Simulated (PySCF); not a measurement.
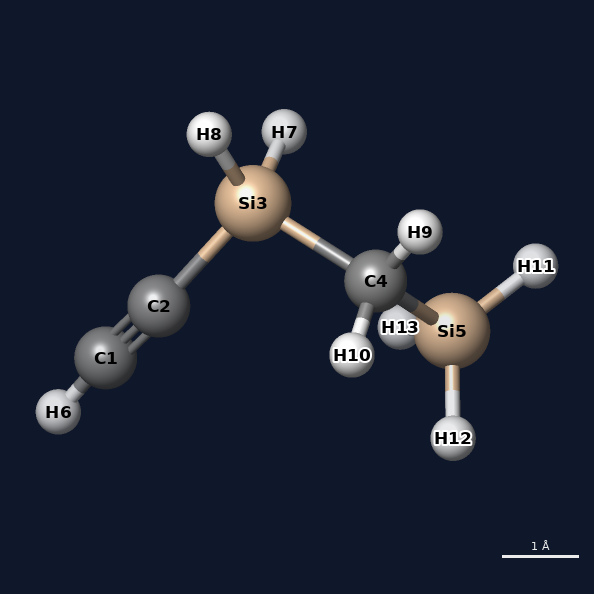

Numbered structure. Geometry: a frame of a GFN2-xTB molecular-dynamics simulation, not a minimum.

Estimate the angles C1–C2–Si3, C2–C1–H6, C2–Si3–C4, C2–Si3–H7, C2–Si3–H8, Si3–C4–H9, C4–Si3–H8, C4–Si5–H11, C4–Si5–H12, C4–Si5–H13, Si5–C4–H9, Si5–C4–H10.

```csv
angle,degrees
C1–C2–Si3,158.1
C2–C1–H6,168.1
C2–Si3–C4,102.3
C2–Si3–H7,117.9
C2–Si3–H8,110.2
Si3–C4–H9,104.4
C4–Si3–H8,121.1
C4–Si5–H11,114.9
C4–Si5–H12,96.4
C4–Si5–H13,115.6
Si5–C4–H9,114.0
Si5–C4–H10,103.5
```

The PBE0/pcSseg-1 NMR shielding run behind this (13 atoms in its input) took 22 s (wall time) on one thread of Intel Xeon at 2.5 GHz, with a peak memory of 0.76 GiB. The host was shared, so the time is rough.
